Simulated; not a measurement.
# Molecular dynamics of BH5O (part 1 of 5)

The run: molecular dynamics of BH5O. Method and program: RKS PBE-D4/def2-SVPD.

It belongs to a series of runs on one base structure; here: dynamics from the highest image of the converged band. Figures and captions count atoms from 1; the log counts them from 0 in places.

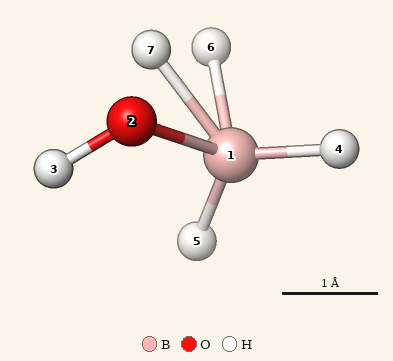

Figure 1. The input geometry (ball-and-stick view, seen at a tilt; atoms are numbered from 1 in the order of the input).

## Input file
```yaml
crystal:
  periodic: [false, false, false]
  atoms:
    - { symbol: B, position_ang: [0.000373, 0.226232, 0.115775] }
    - { symbol: O, position_ang: [0.033342, -0.142856, 1.671093] }
    - { symbol: H, position_ang: [-0.867313, -0.367708, 1.964344] }
    - { symbol: H, position_ang: [1.040339, -0.064039, -0.431307] }
    - { symbol: H, position_ang: [-1.068494, 0.004954, -0.413816] }
    - { symbol: H, position_ang: [0.050625, 1.558518, 0.313741] }
    - { symbol: H, position_ang: [0.022828, 1.065699, 1.23577] }
basis:
  gaussian: { orbitals: def2-SVPD }
hamiltonian:
  xc: pbe
  dispersion: d4
md:
  timestep: 0.5
  n_steps: 200
  ensemble: nve
  temperature: 100.0
  initial_velocities: maxwell_boltzmann
  seed: 9187
```

Launch command:
```bash
dft run input.yaml --threads 1 --pin off --max-ram 2048MiB --backend cpu --events-out ev --progress --plain --runs-dir out
```

## The program's output
```
Engine: dft, aarch64-unknown-linux-gnu
Functional definition: PBE
  parameter kappa = 0.804
  parameter beta = 0.06672455060314922
  exchange = pbe_x(kappa = kappa, mu = beta*pi^2/3)
  correlation = pbe_c(beta = beta)
664 factors; their error is unknown
mean field evaluation 1: about -2792.7586 eV, gradient 5.0e1 eV
mean field evaluation 2: about -2773.3713 eV, gradient 1.1e2 eV
mean field evaluation 4: about -2797.8089 eV, gradient 5.1e0 eV
mean field evaluation 8: about -2797.8810 eV, gradient 2.7e-2 eV
mean field evaluation 16: about -2797.8607 eV, gradient 4.3e-5 eV
mean field -2797.86071680 eV, -102.8194848842 hartree, gradient 4.3e-5 eV, S^2 0.000000; 0 other end points of the search recorded, 0 dependent functions left out
the calculation of the forces begins
reference -2797.86075325 eV, -102.8194862239 hartree; 9, 9 occupied and 74, 74 virtual orbitals, 664 factors
md step     0: t =     0.00 fs  T =   100.0 K  F+E_penalty+E_count = -2797.91600489 eV  E_kin = 0.064630 eV  conserved = -2797.85137489 eV  (24 SCF iters)
these checks for a lower state are left out or cut short: starts, cluster_reference, orbital_swaps, neighbouring_geometries, increment
664 factors; their error is unknown
mean field -2797.85938853 eV, -102.8194360713 hartree, gradient 1.4e-5 eV, S^2 0.000000; 0 other end points of the search recorded, 0 dependent functions left out
the calculation of the forces begins
reference -2797.85942505 eV, -102.8194374134 hartree; 9, 9 occupied and 74, 74 virtual orbitals, 664 factors
md step     1: t =     0.50 fs  T =    98.0 K  F+E_penalty+E_count = -2797.91466607 eV  E_kin = 0.063309 eV  conserved = -2797.85135736 eV  (30 SCF iters)
[... from here on the SCF iterations and repeated set-up lines of each step are left out, up to the last step ...]
md step     2: t =     1.00 fs  T =    92.1 K  F+E_penalty+E_count = -2797.91080136 eV  E_kin = 0.059494 eV  conserved = -2797.85130717 eV  (29 SCF iters)
md step     3: t =     1.50 fs  T =    83.5 K  F+E_penalty+E_count = -2797.90520065 eV  E_kin = 0.053960 eV  conserved = -2797.85124026 eV  (28 SCF iters)
md step     4: t =     2.00 fs  T =    73.9 K  F+E_penalty+E_count = -2797.89891613 eV  E_kin = 0.047739 eV  conserved = -2797.85117698 eV  (29 SCF iters)
md step     5: t =     2.50 fs  T =    64.7 K  F+E_penalty+E_count = -2797.89294673 eV  E_kin = 0.041813 eV  conserved = -2797.85113360 eV  (28 SCF iters)
md step     6: t =     3.00 fs  T =    57.0 K  F+E_penalty+E_count = -2797.88798417 eV  E_kin = 0.036868 eV  conserved = -2797.85111637 eV  (30 SCF iters)
md step     7: t =     3.50 fs  T =    51.4 K  F+E_penalty+E_count = -2797.88431300 eV  E_kin = 0.033192 eV  conserved = -2797.85112094 eV  (29 SCF iters)
md step     8: t =     4.00 fs  T =    47.6 K  F+E_penalty+E_count = -2797.88187324 eV  E_kin = 0.030736 eV  conserved = -2797.85113714 eV  (29 SCF iters)
md step     9: t =     4.50 fs  T =    45.3 K  F+E_penalty+E_count = -2797.88041577 eV  E_kin = 0.029261 eV  conserved = -2797.85115504 eV  (30 SCF iters)
md step    10: t =     5.00 fs  T =    44.1 K  F+E_penalty+E_count = -2797.87965785 eV  E_kin = 0.028489 eV  conserved = -2797.85116891 eV  (29 SCF iters)
md step    11: t =     5.50 fs  T =    43.6 K  F+E_penalty+E_count = -2797.87937678 eV  E_kin = 0.028199 eV  conserved = -2797.85117735 eV  (29 SCF iters)
md step    12: t =     6.00 fs  T =    43.7 K  F+E_penalty+E_count = -2797.87943384 eV  E_kin = 0.028252 eV  conserved = -2797.85118180 eV  (29 SCF iters)
md step    13: t =     6.50 fs  T =    44.2 K  F+E_penalty+E_count = -2797.87975577 eV  E_kin = 0.028572 eV  conserved = -2797.85118358 eV  (29 SCF iters)
md step    14: t =     7.00 fs  T =    45.1 K  F+E_penalty+E_count = -2797.88031389 eV  E_kin = 0.029131 eV  conserved = -2797.85118248 eV  (30 SCF iters)
md step    15: t =     7.50 fs  T =    46.3 K  F+E_penalty+E_count = -2797.88112728 eV  E_kin = 0.029951 eV  conserved = -2797.85117636 eV  (28 SCF iters)
md step    16: t =     8.00 fs  T =    48.2 K  F+E_penalty+E_count = -2797.88229688 eV  E_kin = 0.031135 eV  conserved = -2797.85116184 eV  (25 SCF iters)
md step    17: t =     8.50 fs  T =    50.9 K  F+E_penalty+E_count = -2797.88405740 eV  E_kin = 0.032921 eV  conserved = -2797.85113630 eV  (28 SCF iters)
md step    18: t =     9.00 fs  T =    55.3 K  F+E_penalty+E_count = -2797.88681718 eV  E_kin = 0.035717 eV  conserved = -2797.85110017 eV  (28 SCF iters)
md step    19: t =     9.50 fs  T =    62.0 K  F+E_penalty+E_count = -2797.89114923 eV  E_kin = 0.040090 eV  conserved = -2797.85105874 eV  (28 SCF iters)
md step    20: t =    10.00 fs  T =    72.2 K  F+E_penalty+E_count = -2797.89770587 eV  E_kin = 0.046684 eV  conserved = -2797.85102217 eV  (29 SCF iters)
md step    21: t =    10.50 fs  T =    86.7 K  F+E_penalty+E_count = -2797.90705885 eV  E_kin = 0.056056 eV  conserved = -2797.85100251 eV  (28 SCF iters)
md step    22: t =    11.00 fs  T =   106.0 K  F+E_penalty+E_count = -2797.91951324 eV  E_kin = 0.068505 eV  conserved = -2797.85100816 eV  (28 SCF iters)
md step    23: t =    11.50 fs  T =   129.9 K  F+E_penalty+E_count = -2797.93497973 eV  E_kin = 0.083940 eV  conserved = -2797.85103924 eV  (28 SCF iters)
md step    24: t =    12.00 fs  T =   157.7 K  F+E_penalty+E_count = -2797.95298080 eV  E_kin = 0.101895 eV  conserved = -2797.85108572 eV  (29 SCF iters)
md step    25: t =    12.50 fs  T =   188.3 K  F+E_penalty+E_count = -2797.97280888 eV  E_kin = 0.121676 eV  conserved = -2797.85113276 eV  (28 SCF iters)
md step    26: t =    13.00 fs  T =   220.6 K  F+E_penalty+E_count = -2797.99376494 eV  E_kin = 0.142597 eV  conserved = -2797.85116792 eV  (28 SCF iters)
md step    27: t =    13.50 fs  T =   254.0 K  F+E_penalty+E_count = -2798.01536589 eV  E_kin = 0.164180 eV  conserved = -2797.85118627 eV  (28 SCF iters)
md step    28: t =    14.00 fs  T =   288.2 K  F+E_penalty+E_count = -2798.03744584 eV  E_kin = 0.186258 eV  conserved = -2797.85118817 eV  (28 SCF iters, 3 dispersion substeps)
md step    29: t =    14.50 fs  T =   323.4 K  F+E_penalty+E_count = -2798.06016946 eV  E_kin = 0.208996 eV  conserved = -2797.85117304 eV  (29 SCF iters, 3 dispersion substeps)
md step    30: t =    15.00 fs  T =   360.4 K  F+E_penalty+E_count = -2798.08403604 eV  E_kin = 0.232898 eV  conserved = -2797.85113794 eV  (28 SCF iters, 3 dispersion substeps)
md step    31: t =    15.50 fs  T =   400.5 K  F+E_penalty+E_count = -2798.10990962 eV  E_kin = 0.258831 eV  conserved = -2797.85107859 eV  (29 SCF iters, 3 dispersion substeps)
md step    32: t =    16.00 fs  T =   445.6 K  F+E_penalty+E_count = -2798.13901595 eV  E_kin = 0.288016 eV  conserved = -2797.85100043 eV  (29 SCF iters, 3 dispersion substeps)
md step    33: t =    16.50 fs  T =   498.0 K  F+E_penalty+E_count = -2798.17276979 eV  E_kin = 0.321840 eV  conserved = -2797.85092956 eV  (28 SCF iters, 3 dispersion substeps)
md step    34: t =    17.00 fs  T =   559.3 K  F+E_penalty+E_count = -2798.21238211 eV  E_kin = 0.361472 eV  conserved = -2797.85091003 eV  (25 SCF iters, 3 dispersion substeps)
md step    35: t =    17.50 fs  T =   630.2 K  F+E_penalty+E_count = -2798.25825260 eV  E_kin = 0.407273 eV  conserved = -2797.85097978 eV  (28 SCF iters, 3 dispersion substeps)
md step    36: t =    18.00 fs  T =   709.0 K  F+E_penalty+E_count = -2798.30938820 eV  E_kin = 0.458255 eV  conserved = -2797.85113359 eV  (28 SCF iters, 3 dispersion substeps)
md step    37: t =    18.50 fs  T =   792.4 K  F+E_penalty+E_count = -2798.36347107 eV  E_kin = 0.512158 eV  conserved = -2797.85131349 eV  (28 SCF iters, 3 dispersion substeps)
md step    38: t =    19.00 fs  T =   876.2 K  F+E_penalty+E_count = -2798.41775224 eV  E_kin = 0.566307 eV  conserved = -2797.85144512 eV  (28 SCF iters, 3 dispersion substeps)
md step    39: t =    19.50 fs  T =   957.3 K  F+E_penalty+E_count = -2798.47021168 eV  E_kin = 0.618728 eV  conserved = -2797.85148376 eV  (28 SCF iters, 3 dispersion substeps)
md step    40: t =    20.00 fs  T =  1034.8 K  F+E_penalty+E_count = -2798.52025977 eV  E_kin = 0.668822 eV  conserved = -2797.85143760 eV  (28 SCF iters, 3 dispersion substeps)
md step    41: t =    20.50 fs  T =  1109.8 K  F+E_penalty+E_count = -2798.56863395 eV  E_kin = 0.717281 eV  conserved = -2797.85135326 eV  (28 SCF iters, 3 dispersion substeps)
md step    42: t =    21.00 fs  T =  1184.3 K  F+E_penalty+E_count = -2798.61668411 eV  E_kin = 0.765397 eV  conserved = -2797.85128759 eV  (28 SCF iters, 3 dispersion substeps)
md step    43: t =    21.50 fs  T =  1259.8 K  F+E_penalty+E_count = -2798.66549447 eV  E_kin = 0.814208 eV  conserved = -2797.85128599 eV  (28 SCF iters, 3 dispersion substeps)
md step    44: t =    22.00 fs  T =  1336.6 K  F+E_penalty+E_count = -2798.71519499 eV  E_kin = 0.863821 eV  conserved = -2797.85137381 eV  (28 SCF iters, 3 dispersion substeps)
md step    45: t =    22.50 fs  T =  1412.7 K  F+E_penalty+E_count = -2798.76459037 eV  E_kin = 0.913041 eV  conserved = -2797.85154918 eV  (27 SCF iters, 3 dispersion substeps)
md step    46: t =    23.00 fs  T =  1484.5 K  F+E_penalty+E_count = -2798.81119565 eV  E_kin = 0.959423 eV  conserved = -2797.85177254 eV  (27 SCF iters, 3 dispersion substeps)
md step    47: t =    23.50 fs  T =  1547.1 K  F+E_penalty+E_count = -2798.85185105 eV  E_kin = 0.999887 eV  conserved = -2797.85196397 eV  (27 SCF iters, 3 dispersion substeps)
md step    48: t =    24.00 fs  T =  1596.6 K  F+E_penalty+E_count = -2798.88394450 eV  E_kin = 1.031910 eV  conserved = -2797.85203456 eV  (27 SCF iters, 3 dispersion substeps)
md step    49: t =    24.50 fs  T =  1632.0 K  F+E_penalty+E_count = -2798.90672874 eV  E_kin = 1.054776 eV  conserved = -2797.85195275 eV  (28 SCF iters, 3 dispersion substeps)
md step    50: t =    25.00 fs  T =  1655.4 K  F+E_penalty+E_count = -2798.92171639 eV  E_kin = 1.069916 eV  conserved = -2797.85179990 eV  (28 SCF iters, 3 dispersion substeps)
md step    51: t =    25.50 fs  T =  1670.6 K  F+E_penalty+E_count = -2798.93141470 eV  E_kin = 1.079687 eV  conserved = -2797.85172795 eV  (28 SCF iters, 3 dispersion substeps)
md step    52: t =    26.00 fs  T =  1679.2 K  F+E_penalty+E_count = -2798.93710732 eV  E_kin = 1.085291 eV  conserved = -2797.85181586 eV  (24 SCF iters, 3 dispersion substeps)
md step    53: t =    26.50 fs  T =  1680.0 K  F+E_penalty+E_count = -2798.93774648 eV  E_kin = 1.085772 eV  conserved = -2797.85197476 eV  (28 SCF iters, 3 dispersion substeps)
md step    54: t =    27.00 fs  T =  1669.9 K  F+E_penalty+E_count = -2798.93126471 eV  E_kin = 1.079238 eV  conserved = -2797.85202697 eV  (28 SCF iters, 3 dispersion substeps)
md step    55: t =    27.50 fs  T =  1648.3 K  F+E_penalty+E_count = -2798.91718241 eV  E_kin = 1.065317 eV  conserved = -2797.85186583 eV  (28 SCF iters, 3 dispersion substeps)
md step    56: t =    28.00 fs  T =  1619.5 K  F+E_penalty+E_count = -2798.89821154 eV  E_kin = 1.046685 eV  conserved = -2797.85152691 eV  (28 SCF iters, 3 dispersion substeps)
md step    57: t =    28.50 fs  T =  1591.5 K  F+E_penalty+E_count = -2798.87975183 eV  E_kin = 1.028612 eV  conserved = -2797.85113946 eV  (28 SCF iters, 3 dispersion substeps)
md step    58: t =    29.00 fs  T =  1573.7 K  F+E_penalty+E_count = -2798.86792400 eV  E_kin = 1.017083 eV  conserved = -2797.85084062 eV  (28 SCF iters, 3 dispersion substeps)
md step    59: t =    29.50 fs  T =  1573.1 K  F+E_penalty+E_count = -2798.86743410 eV  E_kin = 1.016714 eV  conserved = -2797.85071979 eV  (28 SCF iters, 3 dispersion substeps)
md step    60: t =    30.00 fs  T =  1592.7 K  F+E_penalty+E_count = -2798.88017374 eV  E_kin = 1.029372 eV  conserved = -2797.85080125 eV  (28 SCF iters, 3 dispersion substeps)
md step    61: t =    30.50 fs  T =  1630.5 K  F+E_penalty+E_count = -2798.90483625 eV  E_kin = 1.053790 eV  conserved = -2797.85104656 eV  (28 SCF iters, 3 dispersion substeps)
md step    62: t =    31.00 fs  T =  1680.6 K  F+E_penalty+E_count = -2798.93751966 eV  E_kin = 1.086159 eV  conserved = -2797.85136080 eV  (28 SCF iters, 3 dispersion substeps)
md step    63: t =    31.50 fs  T =  1735.4 K  F+E_penalty+E_count = -2798.97321751 eV  E_kin = 1.121601 eV  conserved = -2797.85161689 eV  (28 SCF iters, 3 dispersion substeps)
md step    64: t =    32.00 fs  T =  1788.8 K  F+E_penalty+E_count = -2799.00780209 eV  E_kin = 1.156090 eV  conserved = -2797.85171191 eV  (28 SCF iters, 3 dispersion substeps)
md step    65: t =    32.50 fs  T =  1838.0 K  F+E_penalty+E_count = -2799.03957447 eV  E_kin = 1.187930 eV  conserved = -2797.85164484 eV  (28 SCF iters, 3 dispersion substeps)
md step    66: t =    33.00 fs  T =  1884.1 K  F+E_penalty+E_count = -2799.06923218 eV  E_kin = 1.217687 eV  conserved = -2797.85154525 eV  (28 SCF iters, 3 dispersion substeps)
md step    67: t =    33.50 fs  T =  1928.5 K  F+E_penalty+E_count = -2799.09793891 eV  E_kin = 1.246362 eV  conserved = -2797.85157734 eV  (28 SCF iters, 3 dispersion substeps)
md step    68: t =    34.00 fs  T =  1969.9 K  F+E_penalty+E_count = -2799.12494248 eV  E_kin = 1.273160 eV  conserved = -2797.85178226 eV  (28 SCF iters, 3 dispersion substeps)
md step    69: t =    34.50 fs  T =  2003.7 K  F+E_penalty+E_count = -2799.14699457 eV  E_kin = 1.294961 eV  conserved = -2797.85203335 eV  (28 SCF iters, 3 dispersion substeps)
md step    70: t =    35.00 fs  T =  2023.9 K  F+E_penalty+E_count = -2799.16019181 eV  E_kin = 1.308031 eV  conserved = -2797.85216064 eV  (24 SCF iters, 3 dispersion substeps)
md step    71: t =    35.50 fs  T =  2027.5 K  F+E_penalty+E_count = -2799.16249011 eV  E_kin = 1.310399 eV  conserved = -2797.85209091 eV  (28 SCF iters, 3 dispersion substeps)
md step    72: t =    36.00 fs  T =  2016.0 K  F+E_penalty+E_count = -2799.15484595 eV  E_kin = 1.302973 eV  conserved = -2797.85187292 eV  (28 SCF iters, 3 dispersion substeps)
md step    73: t =    36.50 fs  T =  1994.3 K  F+E_penalty+E_count = -2799.14052063 eV  E_kin = 1.288906 eV  conserved = -2797.85161458 eV  (28 SCF iters, 3 dispersion substeps)
md step    74: t =    37.00 fs  T =  1968.1 K  F+E_penalty+E_count = -2799.12342455 eV  E_kin = 1.272009 eV  conserved = -2797.85141589 eV  (28 SCF iters, 3 dispersion substeps)
md step    75: t =    37.50 fs  T =  1942.2 K  F+E_penalty+E_count = -2799.10654819 eV  E_kin = 1.255213 eV  conserved = -2797.85133479 eV  (28 SCF iters, 3 dispersion substeps)
md step    76: t =    38.00 fs  T =  1918.1 K  F+E_penalty+E_count = -2799.09104969 eV  E_kin = 1.239672 eV  conserved = -2797.85137753 eV  (28 SCF iters, 3 dispersion substeps)
md step    77: t =    38.50 fs  T =  1894.9 K  F+E_penalty+E_count = -2799.07615323 eV  E_kin = 1.224656 eV  conserved = -2797.85149728 eV  (28 SCF iters, 3 dispersion substeps)
md step    78: t =    39.00 fs  T =  1869.5 K  F+E_penalty+E_count = -2799.05988951 eV  E_kin = 1.208289 eV  conserved = -2797.85160008 eV  (28 SCF iters, 3 dispersion substeps)
md step    79: t =    39.50 fs  T =  1839.7 K  F+E_penalty+E_count = -2799.04057537 eV  E_kin = 1.188998 eV  conserved = -2797.85157775 eV  (28 SCF iters, 3 dispersion substeps)
md step    80: t =    40.00 fs  T =  1805.8 K  F+E_penalty+E_count = -2799.01847965 eV  E_kin = 1.167103 eV  conserved = -2797.85137640 eV  (28 SCF iters, 3 dispersion substeps)
md step    81: t =    40.50 fs  T =  1772.4 K  F+E_penalty+E_count = -2798.99659772 eV  E_kin = 1.145532 eV  conserved = -2797.85106531 eV  (28 SCF iters, 3 dispersion substeps)
md step    82: t =    41.00 fs  T =  1746.4 K  F+E_penalty+E_count = -2798.97955318 eV  E_kin = 1.128728 eV  conserved = -2797.85082505 eV  (28 SCF iters, 3 dispersion substeps)
md step    83: t =    41.50 fs  T =  1733.1 K  F+E_penalty+E_count = -2798.97091222 eV  E_kin = 1.120101 eV  conserved = -2797.85081124 eV  (28 SCF iters, 3 dispersion substeps)
md step    84: t =    42.00 fs  T =  1732.8 K  F+E_penalty+E_count = -2798.97090603 eV  E_kin = 1.119892 eV  conserved = -2797.85101389 eV  (28 SCF iters, 3 dispersion substeps)
md step    85: t =    42.50 fs  T =  1741.1 K  F+E_penalty+E_count = -2798.97656132 eV  E_kin = 1.125287 eV  conserved = -2797.85127385 eV  (28 SCF iters, 3 dispersion substeps)
md step    86: t =    43.00 fs  T =  1752.4 K  F+E_penalty+E_count = -2798.98401390 eV  E_kin = 1.132582 eV  conserved = -2797.85143220 eV  (28 SCF iters, 3 dispersion substeps)
md step    87: t =    43.50 fs  T =  1763.0 K  F+E_penalty+E_count = -2798.99088669 eV  E_kin = 1.139447 eV  conserved = -2797.85143980 eV  (28 SCF iters, 3 dispersion substeps)
md step    88: t =    44.00 fs  T =  1772.8 K  F+E_penalty+E_count = -2798.99709618 eV  E_kin = 1.145749 eV  conserved = -2797.85134675 eV  (25 SCF iters, 3 dispersion substeps)
md step    89: t =    44.50 fs  T =  1783.8 K  F+E_penalty+E_count = -2799.00412868 eV  E_kin = 1.152891 eV  conserved = -2797.85123803 eV  (28 SCF iters, 3 dispersion substeps)
md step    90: t =    45.00 fs  T =  1798.8 K  F+E_penalty+E_count = -2799.01372397 eV  E_kin = 1.162541 eV  conserved = -2797.85118336 eV  (28 SCF iters, 3 dispersion substeps)
md step    91: t =    45.50 fs  T =  1818.9 K  F+E_penalty+E_count = -2799.02675921 eV  E_kin = 1.175539 eV  conserved = -2797.85122033 eV  (28 SCF iters, 3 dispersion substeps)
md step    92: t =    46.00 fs  T =  1843.3 K  F+E_penalty+E_count = -2799.04264738 eV  E_kin = 1.191298 eV  conserved = -2797.85134916 eV  (28 SCF iters, 3 dispersion substeps)
md step    93: t =    46.50 fs  T =  1868.8 K  F+E_penalty+E_count = -2799.05934310 eV  E_kin = 1.207817 eV  conserved = -2797.85152656 eV  (28 SCF iters, 3 dispersion substeps)
md step    94: t =    47.00 fs  T =  1891.3 K  F+E_penalty+E_count = -2799.07404795 eV  E_kin = 1.222379 eV  conserved = -2797.85166877 eV  (28 SCF iters, 3 dispersion substeps)
md step    95: t =    47.50 fs  T =  1907.6 K  F+E_penalty+E_count = -2799.08453737 eV  E_kin = 1.232851 eV  conserved = -2797.85168637 eV  (28 SCF iters, 3 dispersion substeps)
md step    96: t =    48.00 fs  T =  1917.0 K  F+E_penalty+E_count = -2799.09051506 eV  E_kin = 1.238959 eV  conserved = -2797.85155569 eV  (28 SCF iters, 3 dispersion substeps)
md step    97: t =    48.50 fs  T =  1922.5 K  F+E_penalty+E_count = -2799.09391360 eV  E_kin = 1.242540 eV  conserved = -2797.85137394 eV  (28 SCF iters, 3 dispersion substeps)
md step    98: t =    49.00 fs  T =  1928.1 K  F+E_penalty+E_count = -2799.09741472 eV  E_kin = 1.246107 eV  conserved = -2797.85130785 eV  (28 SCF iters, 3 dispersion substeps)
md step    99: t =    49.50 fs  T =  1935.0 K  F+E_penalty+E_count = -2799.10200833 eV  E_kin = 1.250564 eV  conserved = -2797.85144419 eV  (28 SCF iters, 3 dispersion substeps)
md step   100: t =    50.00 fs  T =  1940.4 K  F+E_penalty+E_count = -2799.10574724 eV  E_kin = 1.254050 eV  conserved = -2797.85169717 eV  (28 SCF iters, 3 dispersion substeps)
md step   101: t =    50.50 fs  T =  1938.9 K  F+E_penalty+E_count = -2799.10499064 eV  E_kin = 1.253101 eV  conserved = -2797.85189009 eV  (28 SCF iters, 3 dispersion substeps)
md step   102: t =    51.00 fs  T =  1926.5 K  F+E_penalty+E_count = -2799.09699236 eV  E_kin = 1.245084 eV  conserved = -2797.85190863 eV  (28 SCF iters, 3 dispersion substeps)
md step   103: t =    51.50 fs  T =  1902.9 K  F+E_penalty+E_count = -2799.08163693 eV  E_kin = 1.229874 eV  conserved = -2797.85176294 eV  (28 SCF iters, 3 dispersion substeps)
md step   104: t =    52.00 fs  T =  1871.9 K  F+E_penalty+E_count = -2799.06134303 eV  E_kin = 1.209802 eV  conserved = -2797.85154097 eV  (28 SCF iters, 3 dispersion substeps)
md step   105: t =    52.50 fs  T =  1838.8 K  F+E_penalty+E_count = -2799.03973486 eV  E_kin = 1.188397 eV  conserved = -2797.85133770 eV  (28 SCF iters, 3 dispersion substeps)
md step   106: t =    53.00 fs  T =  1808.6 K  F+E_penalty+E_count = -2799.02014443 eV  E_kin = 1.168929 eV  conserved = -2797.85121504 eV  (24 SCF iters, 3 dispersion substeps)
md step   107: t =    53.50 fs  T =  1784.6 K  F+E_penalty+E_count = -2799.00461084 eV  E_kin = 1.153419 eV  conserved = -2797.85119176 eV  (28 SCF iters, 3 dispersion substeps)
md step   108: t =    54.00 fs  T =  1767.5 K  F+E_penalty+E_count = -2798.99356527 eV  E_kin = 1.142319 eV  conserved = -2797.85124578 eV  (28 SCF iters, 3 dispersion substeps)
md step   109: t =    54.50 fs  T =  1755.9 K  F+E_penalty+E_count = -2798.98618520 eV  E_kin = 1.134867 eV  conserved = -2797.85131815 eV  (28 SCF iters, 3 dispersion substeps)
```

The PBE-D4/def2-SVPD dynamics run behind this (7 atoms in its input) needed 3.4 min on one thread of Arm Neoverse V2, with a peak memory of 0.13 GiB. The host was shared with other jobs. The program was a development build.
